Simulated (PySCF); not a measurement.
**C₆H₅FN (SMILES Cc1[c]ccnc1F) (doublet): density, localisation and related maps**

Input

```
{"job": {"kind": "epr", "basis": "pcH-1"}, "charge": 0, "multiplicity": 2}
C     -2.053659    -0.464698     0.116139
C     -0.583492    -0.202423     0.058091
C      0.399883    -1.113208     0.328400
C      1.733504    -0.828722     0.254782
C      2.072730     0.472582    -0.120674
N      1.166661     1.385389    -0.390886
C     -0.095432     1.067366    -0.307783
F     -0.978990     2.033951    -0.590969
H     -2.461662    -0.522314    -0.892990
H     -2.247351    -1.403447     0.627045
H     -2.563388     0.344991     0.635146
H      2.502796    -1.551686     0.470362
H      3.104011     0.782705    -0.204391
```

Command:

```sh
OMP_NUM_THREADS=1 python probes_run.py task.json out
```

Geometry: GFN2-xTB.

Level of theory: UKS B3LYP, pcH-1 on C F H N, non-relativistic, mean-field spin-orbit, GIAO in PySCF 2.14.0, density-fitted response routines.

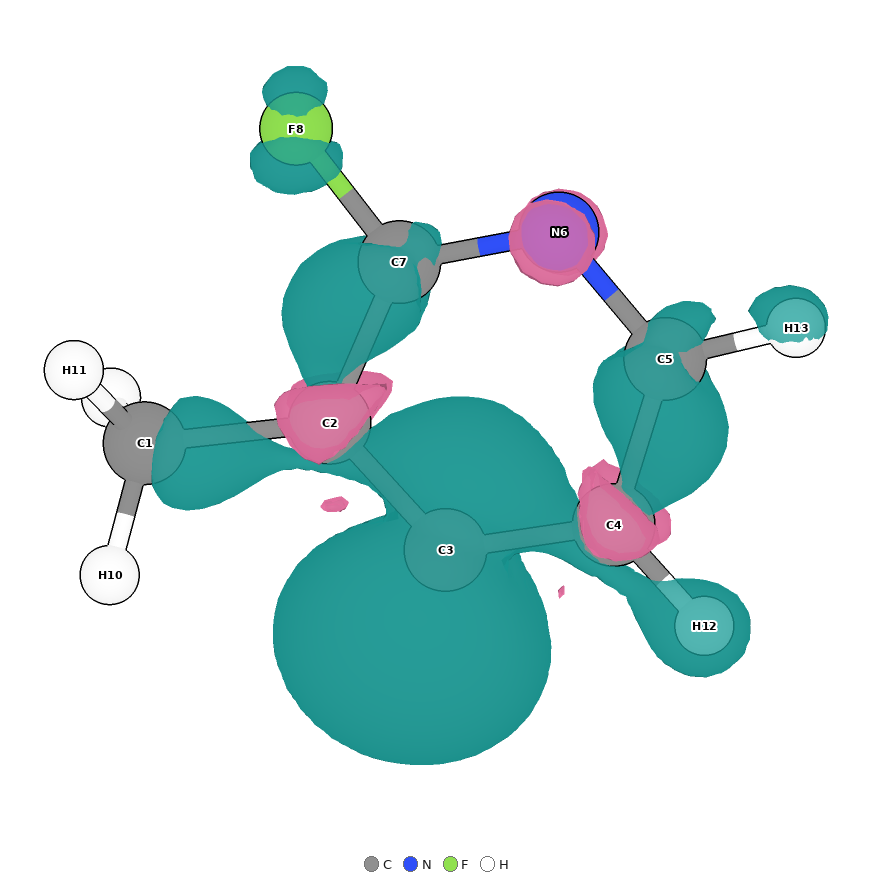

Figure 1. Isosurfaces of the spin density at +0.015 (teal) and −0.015 e/Å³ (pink), seen across its widest extent.

Describe the spin distribution.

The unpaired spin (1 electron) lies mostly on C3 (about 0.8), in electrons by Hirshfeld's partition.

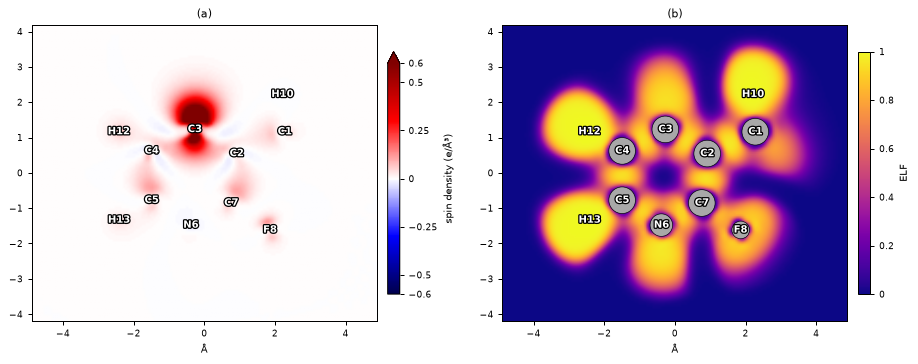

Figure 2. (a) spin density; (b) electron localisation function on the plane of atoms N6, C7 and F8. Grey discs cover the atomic cores in the ELF map.

What does the map show?

Atoms in the plane: C, N, F and H. C–N (1.30 Å): the ELF peaks at about 0.90 between the atoms; localised, covalent bonding. C–F (1.34 Å): the ELF peaks at about 0.85 between the atoms: a polar covalent bond. C–C (1.37 Å): the ELF peaks at about 0.95 between the atoms, as expected for a covalent bond. C–H (1.08 Å): the ELF climbs to about 1 towards the hydrogen, as it does in any bond to H: a covalent bond by its length. C–C (1.41 Å): the ELF peaks at about 0.95 between the atoms (localised, covalent bonding). The ELF also peaks beside N6, F8 and C3, away from the bonds: non-bonding electrons, paired or unpaired.

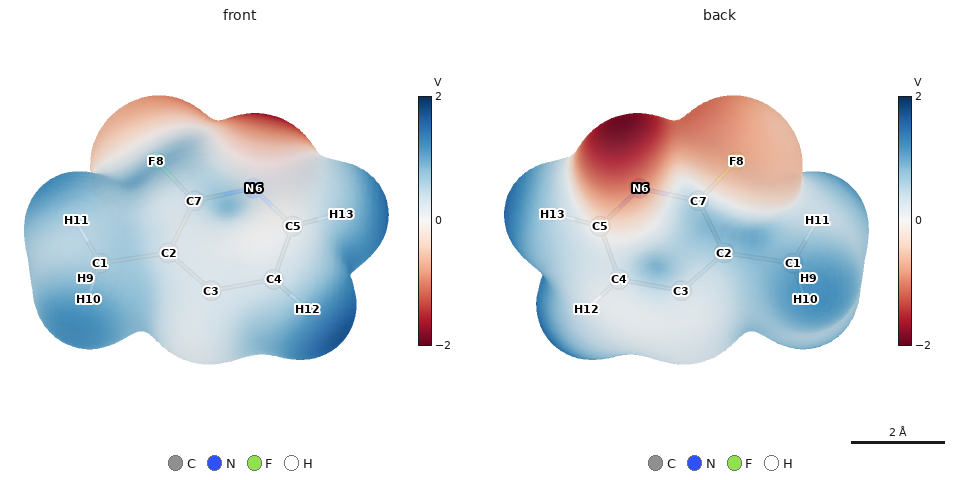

Figure 3. The electrostatic potential painted on the density surface at 0.004 e/bohr³, seen from the front and from behind; red is negative and blue positive.

Which sites attract a positive test charge, and which a negative one?

A positive charge is drawn to the negative regions and a negative charge to the positive ones. The most negative region (about −1.9 V, or −44 kcal/mol for a unit charge) lies over N6, the most positive (about +1.7 V, or +39 kcal/mol for a unit charge) over H12. N6 is a likely acceptor of a hydrogen bond.

The PySCF run behind this (13 atoms in its input) took 60 s on one thread of Arm Neoverse V2, with a peak memory of 1 GiB. The host was shared with other jobs.
